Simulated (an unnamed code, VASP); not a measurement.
# Au (Au(100)): VASP beside the unnamed code

Aim: how closely do two programs agree when they are given the same cell, functional and k mesh?

Method: plane waves, with VASP 6.6.1 beside it; single point at PBEsol, in the unnamed code.

**1. The starting structure**

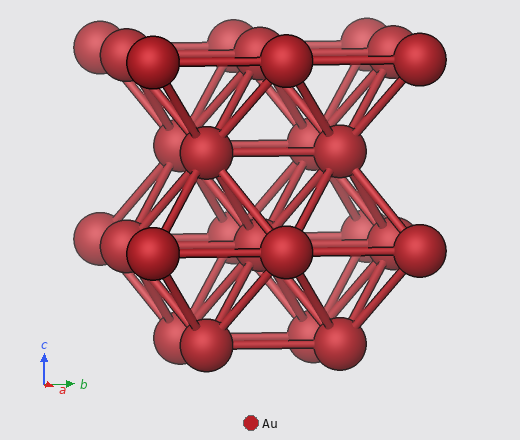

The starting structure, seen from the side, with the c axis up (gold red). Some periodic images of atoms are drawn too.

The cell holds 16 atoms: 16 Au. Its edges and angles: a = 5.772 Å, b = 5.772 Å, c = 21.122 Å, α = 90.0°, β = 90.0°, γ = 90.0°. It derives from Au. As first built, before any earlier steps moved the atoms: 4 layers of fcc Au, cut at this functional's lattice. Vacuum lies along c.

As a file:

```xyz
16
Lattice="5.7719 0.0000 0.0000 0.0000 5.7719 0.0000 0.0000 0.0000 21.1221" Properties=species:S:1:pos:R:3
Au    1.4430    1.4430    7.5000
Au    4.3290    1.4430    7.5000
Au    1.4430    4.3290    7.5000
Au    4.3290    4.3290    7.5000
Au    0.0000    0.0000    9.5407
Au    2.8860    0.0000    9.5407
Au    0.0000    2.8860    9.5407
Au    2.8860    2.8860    9.5407
Au    1.4430    1.4430   11.5938
Au    4.3290    1.4430   11.5938
Au    1.4430    4.3290   11.5938
Au    4.3290    4.3290   11.5938
Au    0.0000    0.0000   13.6080
Au    2.8860    0.0000   13.6080
Au    0.0000    2.8860   13.6080
Au    2.8860    2.8860   13.6080
```

**2. VASP: single point, PBEsol**

A single point gives forces, pressure and levels at one fixed geometry, so differences don't come from the geometry; what else differs is listed under the comparison.

Lines of VASP's logs that name or quote its potential files are left out.

File INCAR:

```
SYSTEM = Au
PREC = Normal
ENCUT = 440
EDIFF = 1E-06
NELM = 120
ISMEAR = 1
SIGMA = 0.15
LREAL = Auto
ALGO = Fast
GGA = PS
NBANDS = 109
LASPH = .TRUE.
LORBIT = 11
LWAVE = .FALSE.
LCHARG = .FALSE.
KPAR = 2
NCORE = 2
IDIPOL = 3
LDIPOL = .TRUE.
DIPOL = 0.5 0.5 0.5
LVHAR = .TRUE.
LVACPOTAV = .TRUE.
NEDOS = 1500
```

File POSCAR:

```
Au
1.0
    5.7719334496      0.0000000000      0.0000000000
    0.0000000000      5.7719334496      0.0000000000
    0.0000000000      0.0000000000     21.1220599242
Au
16
Selective dynamics
Direct
    0.2500000000      0.2500000000      0.3550790000  F F F
    0.7500000000      0.2500000000      0.3550790000  F F F
    0.2500000000      0.7500000000      0.3550790000  F F F
    0.7500000000      0.7500000000      0.3550790000  F F F
    0.0000000000      0.0000000000      0.4516930000  F F F
    0.5000000000      0.0000000000      0.4516930000  F F F
    0.0000000000      0.5000000000      0.4516930000  F F F
    0.5000000000      0.5000000000      0.4516930000  F F F
    0.2500000000      0.2500000000      0.5488952543  T T T
    0.7500000000      0.2500000000      0.5488952543  T T T
    0.2500000000      0.7500000000      0.5488952543  T T T
    0.7500000000      0.7500000000      0.5488952543  T T T
    0.0000000000      0.0000000000      0.6442559031  T T T
    0.5000000000      0.0000000000      0.6442559031  T T T
    0.0000000000      0.5000000000      0.6442559031  T T T
    0.5000000000      0.5000000000      0.6442559031  T T T
```

File KPOINTS:

```
Automatic mesh
0
Gamma
4 4 1
0 0 0
```

The projector-augmented-wave data sets are Au (PBE family, release 64).

On the command line:

```
$ mpirun -np 4 vasp_std
```

Numbers of over 12 decimals in the logs are rounded to 6 here.

Log:

```text
[banner, memory and clock lines left out]
running    4 mpi-ranks, on    1 nodes
 distrk:  each k-point on    2 cores,    2 groups
 distr:  one band on    2 cores,    1 groups

 POSCAR found type information on POSCAR Au
 POSCAR found :  1 types and      16 ions
|                                                                             |
|               ----> ADVICE to this user running VASP <----                  |
|                                                                             |
|     You enforced a specific xc type in the INCAR file but a different       |
|     [... a line on the potential file left out ...]
|     I HOPE YOU KNOW WHAT YOU ARE DOING!                                     |
|                                                                             |

 LDA part: xc-table for (Slater+PW92), standard interpolation
 POSCAR, INCAR and KPOINTS ok, starting setup
 FFT: planning ... GRIDC
 FFT: planning ... GRID_SOFT
 FFT: planning ... GRID
 WAVECAR not read
 entering main loop
       N       E                     dE             d eps       ncg     rms          rms(c)
DAV:   1     0.110655333459E+04    0.11066E+04   -0.72825E+04  1308   0.122E+03
DAV:   2    -0.502686482503E+00   -0.11071E+04   -0.10157E+04  1537   0.272E+02
DAV:   3    -0.614773760413E+02   -0.60975E+02   -0.58533E+02  1472   0.591E+01
DAV:   4    -0.628705033364E+02   -0.13931E+01   -0.13870E+01  1568   0.896E+00
DAV:   5    -0.629101896860E+02   -0.39686E-01   -0.39663E-01  1555   0.144E+00    0.318E+01
RMM:   6    -0.580207691559E+02    0.48894E+01   -0.13595E+01  1356   0.118E+01    0.220E+01
RMM:   7    -0.579408177828E+02    0.79951E-01   -0.32756E+00  1390   0.464E+00    0.818E+00
RMM:   8    -0.581799986285E+02   -0.23918E+00   -0.13199E+00  1459   0.292E+00    0.417E+00
RMM:   9    -0.580557519460E+02    0.12425E+00   -0.75291E-01  1488   0.192E+00    0.264E+00
RMM:  10    -0.576864265040E+02    0.36933E+00   -0.15299E-01  1453   0.947E-01    0.387E-01
RMM:  11    -0.576867314615E+02   -0.30496E-03   -0.12908E-02  1468   0.293E-01    0.205E-01
RMM:  12    -0.576869341217E+02   -0.20266E-03   -0.21613E-03  1507   0.109E-01    0.128E-01
RMM:  13    -0.576871475382E+02   -0.21342E-03   -0.49542E-04  1507   0.537E-02    0.321E-02
RMM:  14    -0.576871962533E+02   -0.48715E-04   -0.98313E-05  1522   0.253E-02    0.144E-02
RMM:  15    -0.576872275592E+02   -0.31306E-04   -0.28700E-05  1538   0.127E-02    0.582E-03
RMM:  16    -0.576872425062E+02   -0.14947E-04   -0.70167E-06  1167   0.592E-03    0.353E-03
RMM:  17    -0.576872445732E+02   -0.20670E-05   -0.14217E-06   962   0.270E-03    0.160E-03
RMM:  18    -0.576872453882E+02   -0.81507E-06   -0.44741E-07   857   0.173E-03
|                                                                             |
|           W    W    AA    RRRRR   N    N  II  N    N   GGGG   !!!           |
|           W    W   A  A   R    R  NN   N  II  NN   N  G    G  !!!           |
|           W    W  A    A  R    R  N N  N  II  N N  N  G       !!!           |
|           W WW W  AAAAAA  RRRRR   N  N N  II  N  N N  G  GGG   !            |
|           WW  WW  A    A  R   R   N   NN  II  N   NN  G    G                |
|           W    W  A    A  R    R  N    N  II  N    N   GGGG   !!!           |
|                                                                             |
|     Did not find any points to average over, which means that no vacuum     |
|     field-free region was found. Please increase the size of  your cell     |
|     in the dimension of the dipole correction to obtain accurate            |
|     workfunction values.                                                    |
|                                                                             |

   1 F= -.57687245E+02 E0= -.57680159E+02  d E =-.212580E-01
```

OUTCAR, selected parts (step 2):

```text
ion  position               nearest neighbor table
   1  0.250  0.250  0.355-   2 2.89   3 2.89   3 2.89   2 2.89   7 2.89   8 2.89   5 2.89   6 2.89

  LATTYP: Found a simple tetragonal cell.
 ALAT       =     5.7719334496
 C/A-ratio  =     3.6594427342

 Subroutine GETGRP returns: Found  8 space group operations
 (whereof  8 operations were pure point group operations)

The static configuration has the point symmetry C_4v.

 Found      6 irreducible k-points:

   k-points           NKPTS =      6   k-points in BZ     NKDIM =      6   number of bands    NBANDS=    109

   dimension x,y,z NGX =    30 NGY =   30 NGZ =  108
   dimension x,y,z NGXF=    60 NGYF=   60 NGZF=  216

   ENCUT  =  440.0 eV  32.34 Ry    5.69 a.u.   9.87  9.87 36.13*2*pi/ulx,y,z

   NELECT =     176.0000    total number of electrons

 k-points in reciprocal lattice and weights: Automatic mesh
   0.00000000  0.00000000  0.00000000       0.062
   0.25000000  0.00000000  0.00000000       0.250
   0.50000000  0.00000000  0.00000000       0.125
   0.25000000  0.25000000  0.00000000       0.250
   0.50000000  0.25000000  0.00000000       0.250
   0.50000000  0.50000000  0.00000000       0.062

 dipolmoment           0.000000      0.000000     -0.001785 electrons x Angstroem

 average (electrostatic) potential at core
       1 -72.4384       2 -72.4384       3 -72.4384       4 -72.4384       5 -72.9635
       6 -72.9635       7 -72.9635       8 -72.9635       9 -72.9738      10 -72.9738
      11 -72.9738      12 -72.9738      13 -72.4613      14 -72.4613      15 -72.4613
      16 -72.4613

 E-fermi :   0.4616

 k-point     1 :       0.0000    0.0000    0.0000
  band No.  band energies     occupation
    ...
     88       0.1779      2.02235
     89       0.4795      0.79977
     90       0.4795      0.79977
     91       0.4983      0.59944
     92       0.4983      0.59944
     93       1.7434     -0.00000
     94       2.5537     -0.00000
     95       2.5537     -0.00000
     96       2.8812     -0.00000
     97       2.8812     -0.00000
    ...

 k-point     2 :       0.2500    0.0000    0.0000
  band No.  band energies     occupation
    ...
     82      -1.4800      2.00000
     83      -1.2911      2.00000
     84      -1.1814      2.00000
     85      -1.1722      2.00000
     86       0.2672      2.06951
     87       0.5193      0.39911
     88       0.5201      0.39226
     89       0.5589      0.11843
     90       1.1726     -0.00000
     91       1.1774     -0.00000
    ...

 k-point     3 :       0.5000    0.0000    0.0000
  band No.  band energies     occupation
    ...
     82      -1.4298      2.00000
     83      -1.3981      2.00000
     84      -1.3981      2.00000
     85      -0.8458      2.00000
     86      -0.8458      2.00000
     87       1.1030     -0.00000
     88       1.1030     -0.00000
     89       1.1045     -0.00000
     90       1.1045     -0.00000
     91       1.7221     -0.00000
    ...

  Total      -12.9678416    -12.9678416     -1.5679855      0.0000000      0.0000000     -0.0000000
  in kB      -29.5256441    -29.5256441     -3.5700453      0.0000000      0.0000000     -0.0000000
  external PRESSURE =     -20.8737778 kB  Pullay stress =       0.0000000 kB

  energy-cutoff  :      440.00
  volume of cell :      703.69
      direct lattice vectors                 reciprocal lattice vectors
     5.771933450  0.000000000  0.000000000     0.173252171  0.000000000  0.000000000
     0.000000000  5.771933450  0.000000000     0.000000000  0.173252171  0.000000000
     0.000000000  0.000000000 21.122059924     0.000000000  0.000000000  0.047343867

 POSITION                                       TOTAL-FORCE (eV/Angst)
 -----------------------------------------------------------------------------------
      1.44298      1.44298      7.50000         0.000000     -0.000000      0.164461
      4.32895      1.44298      7.50000        -0.000000     -0.000000      0.164461
      1.44298      4.32895      7.50000         0.000000      0.000000      0.164461
      4.32895      4.32895      7.50000         0.000000      0.000000      0.164461
      0.00000      0.00000      9.54069        -0.000000     -0.000000     -0.118953
      2.88597      0.00000      9.54069         0.000000     -0.000000     -0.118953
      0.00000      2.88597      9.54069        -0.000000     -0.000000     -0.118953
      2.88597      2.88597      9.54069         0.000000     -0.000000     -0.118953
      1.44298      1.44298     11.59380         0.000000     -0.000000     -0.021874
      4.32895      1.44298     11.59380         0.000000     -0.000000     -0.021874
      1.44298      4.32895     11.59380        -0.000000      0.000000     -0.021874
      4.32895      4.32895     11.59380        -0.000000      0.000000     -0.021874
      0.00000      0.00000     13.60801        -0.000000     -0.000000     -0.023634
      2.88597      0.00000     13.60801         0.000000     -0.000000     -0.023634
      0.00000      2.88597     13.60801        -0.000000      0.000000     -0.023634
      2.88597      2.88597     13.60801        -0.000000      0.000000     -0.023634
 -----------------------------------------------------------------------------------
    total drift:                                0.000000      0.000000     -0.055860

  FREE ENERGIE OF THE ION-ELECTRON SYSTEM (eV)
  ---------------------------------------------------
  free  energy   TOTEN  =       -57.6872453882 eV

  energy  without entropy=      -57.6659873412  energy(sigma->0) =      -57.68015937

 vacuum level on the upper side and lower side of the slab         5.546         5.555

 total charge
# of ion       s       p       d       tot
------------------------------------------
    1        0.559   0.242   8.763   9.564
    2        0.559   0.242   8.763   9.564
    3        0.559   0.242   8.763   9.564
    4        0.559   0.242   8.763   9.564
    5        0.522   0.350   8.754   9.626
    6        0.522   0.350   8.754   9.626
    7        0.522   0.350   8.754   9.626
    8        0.522   0.350   8.754   9.626
    9        0.524   0.355   8.755   9.634
   10        0.524   0.355   8.755   9.634
   11        0.524   0.355   8.755   9.634
   12        0.524   0.355   8.755   9.634
   13        0.560   0.248   8.764   9.571
   14        0.560   0.248   8.764   9.571
   15        0.560   0.248   8.764   9.571
   16        0.560   0.248   8.764   9.571
--------------------------------------------------
tot          8.655   4.780 140.143 153.578

[... 3 further parts left out ...]
```

The PAW data sets were made with PBE, which is usual practice but a small mismatch for other functionals.

(Continued in part 2 of 2.)

[Lines on the potential files, build, host, timing and source positions are cut from VASP's logs without a mark.]

[Logs are printed without paths, hosts, clocks, repeated set-up lines and the standing remarks that a program may print on its own settings, such as how far it seeks lower states.]

[Hosts, paths, dates, database ids (printed as entryN), source tags and the programs' standing remarks are cut or masked in the printed files.]
